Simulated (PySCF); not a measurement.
## Run report: C4H13AlN2, NMR shielding calculation

The run: NMR shielding calculation of C4H13AlN2. Method and program: GIAO PBE0/pcSseg-1 NMR shielding, non-relativistic, gas phase (PySCF 2.14.0).

The geometry comes from this level: GFN2-xTB. Figures and captions count atoms from 1; the log counts them from 0 in places.

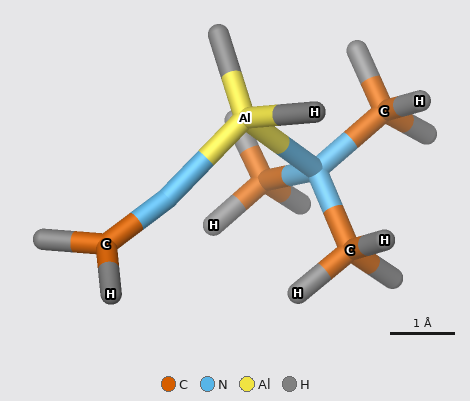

*The input geometry (stick view, seen at a tilt). Sticks mark near contacts.*

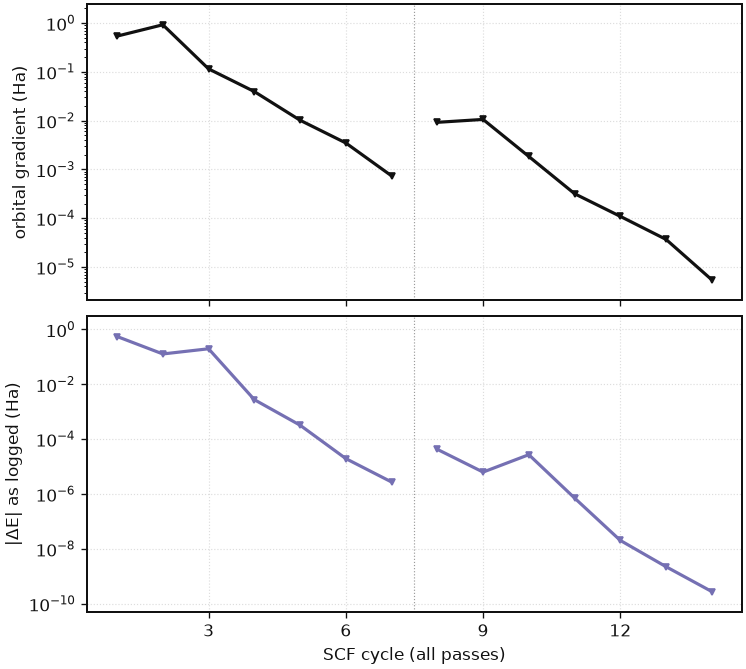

*Convergence of the self-consistent field: orbital gradient and size of the energy change against the SCF cycle. The dotted line marks the change from a coarse to the final integration grid.*

The first 7 cycles use a coarse grid, the final grid takes over at cycle 8, and the field converges after 14 cycles in all.

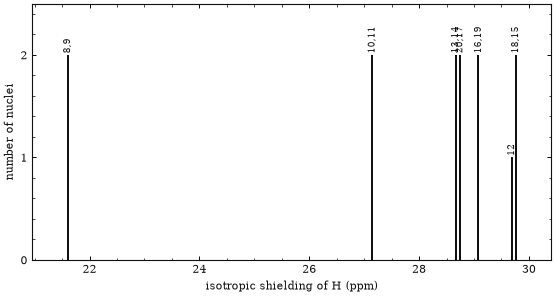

*Isotropic shieldings of the hydrogen nuclei in this fixed geometry, labelled by atom number; shielding grows to the right, so chemical shift grows to the left.*

The least shielded is H8 (21.6 ppm), the most shielded H15 (29.8 ppm).

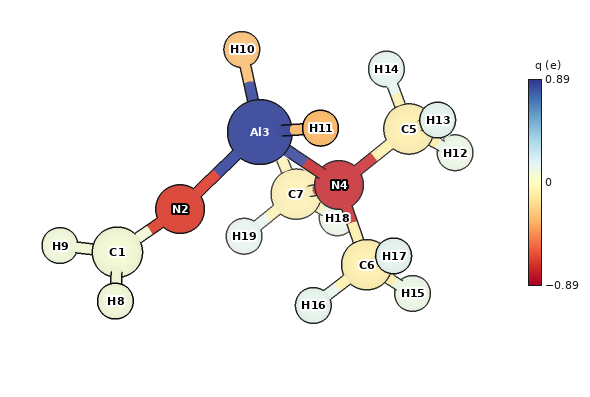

*Mulliken charges, as the colour of each atom (ball-and-stick view, seen at a tilt; atoms are numbered from 1 in the order of the input; Mulliken charges depend strongly on the basis).*

By element: C −0.09 to +0.07, N −0.77 to −0.67, Al +0.85 and H −0.30 to +0.15 e.

The input and output of the run follow.

The input
```
{"job": {"kind": "nmr", "xc": "PBE0", "basis": "pcSseg-1"}, "charge": 0, "multiplicity": 1}
C      2.928707     0.920948     1.130682
N      1.846087     0.316623     1.019820
Al     0.402672    -0.726559     1.201914
N     -0.655248    -0.152420    -0.466255
C     -1.886208    -0.923323    -0.467047
C     -0.949069     1.266036    -0.379340
C      0.127848    -0.451070    -1.650954
H      3.023109     1.884503     1.649302
H      3.866929     0.547918     0.697985
H      0.554061    -2.244880     0.863636
H     -0.648678    -0.329082     2.287897
H     -2.524809    -0.671541    -1.320824
H     -2.425654    -0.729430     0.459383
H     -1.639644    -1.983819    -0.498627
H     -1.574046     1.606008    -1.212600
H     -0.013210     1.821787    -0.375676
H     -1.460621     1.460836     0.562886
H     -0.424028    -0.232419    -2.571890
H      1.044151     0.136039    -1.626961
H      0.402503    -1.505475    -1.631820
```

The first line tells a small driver script what to run in PySCF; the rest is the geometry in Å.

Launched with:
```bash
OMP_NUM_THREADS=1 python <driver script> task.json out
```

Log
```
coarse grid: 16152 points
cycle   1  E = -511.5780882493  dE =  5.520e-01  |g| = 5.394e-01  |ddm| = 3.731e+00
cycle   2  E = -511.4505517209  dE =  1.275e-01  |g| = 9.221e-01  |ddm| = 1.623e+00
cycle   3  E = -511.6475487671  dE = -1.970e-01  |g| = 1.150e-01  |ddm| = 1.150e+00
cycle   4  E = -511.6502982053  dE = -2.749e-03  |g| = 3.944e-02  |ddm| = 8.947e-02
cycle   5  E = -511.6506203960  dE = -3.222e-04  |g| = 1.019e-02  |ddm| = 3.025e-02
cycle   6  E = -511.6506398898  dE = -1.949e-05  |g| = 3.486e-03  |ddm| = 1.034e-02
cycle   7  E = -511.6506426209  dE = -2.731e-06  |g| = 7.378e-04  |ddm| = 3.466e-03
final grid: 148544 points
cycle   8  E = -511.6885866071  dE = -4.238e-05  |g| = 9.239e-03  |ddm| = 3.019e-02
cycle   9  E = -511.6885803288  dE =  6.278e-06  |g| = 1.059e-02  |ddm| = 1.825e-02
cycle  10  E = -511.6886074332  dE = -2.710e-05  |g| = 1.843e-03  |ddm| = 1.041e-02
cycle  11  E = -511.6886081440  dE = -7.108e-07  |g| = 3.181e-04  |ddm| = 1.469e-03
cycle  12  E = -511.6886081643  dE = -2.024e-08  |g| = 1.092e-04  |ddm| = 3.064e-04
cycle  13  E = -511.6886081665  dE = -2.226e-09  |g| = 3.678e-05  |ddm| = 9.876e-05
cycle  14  E = -511.6886081668  dE = -2.760e-10  |g| = 5.461e-06  |ddm| = 3.082e-05
converged SCF energy = -511.6886081668

GIAO shielding tensors (ppm)
atom      isotropic    diamagn.    paramagn.     s11        s22        s33       span
  0 C       13.605     251.894    -238.289    -72.416     -8.329    121.560    193.976
  1 N     -246.774     332.626    -579.400   -852.326   -208.302    320.306   1172.632
  2 Al     431.037     797.951    -366.914    366.073    433.214    493.823    127.750
  3 N      229.091     322.040     -92.949    206.787    237.295    243.191     36.404
  4 C      140.820     248.073    -107.253    117.096    117.678    187.685     70.589
  5 C      139.611     249.699    -110.088    116.771    117.698    184.364     67.593
  6 C      139.573     249.427    -109.854    116.565    117.758    184.396     67.831
  7 H       21.601      29.179      -7.578     19.975     20.904     23.925      3.949
  8 H       21.602      28.881      -7.280     19.981     20.870     23.955      3.974
  9 H       27.142      32.116      -4.974     24.223     25.586     31.616      7.393
 10 H       27.150      32.122      -4.972     24.234     25.580     31.637      7.402
 11 H       29.686      29.982      -0.296     26.415     27.134     35.509      9.095
 12 H       28.647      30.611      -1.964     24.619     26.438     34.884     10.265
 13 H       28.682      30.592      -1.910     24.690     26.435     34.920     10.229
 14 H       29.763      31.231      -1.468     26.319     27.162     35.809      9.490
 15 H       29.069      32.492      -3.423     24.140     27.704     35.364     11.224
 16 H       28.747      31.776      -3.029     24.381     26.601     35.261     10.879
 17 H       29.753      31.038      -1.285     26.310     27.148     35.802      9.493
 18 H       29.094      32.297      -3.203     24.173     27.717     35.391     11.219
 19 H       28.740      31.582      -2.842     24.368     26.614     35.237     10.870
```

Results in brief

| quantity | value |
| --- | --- |
| outcome | converged |
| total energy | −511.688608 hartree |
| HOMO | −5.31 eV |
| LUMO | −0.33 eV |
| dipole moment | 4.54 D |
| isotropic shielding, C | 13.6 to 140.8 ppm |
| isotropic shielding, N | −246.8 to 229.1 ppm |
| isotropic shielding, Al | 431.0 ppm |
| isotropic shielding, H | 21.6 to 29.8 ppm |
| hardware | 1 CPU thread, shared host |
| wall time | 31 s |
| peak memory | 0.85 GiB |

Hardware: one thread of Arm Neoverse V2. The machine was shared with other jobs.
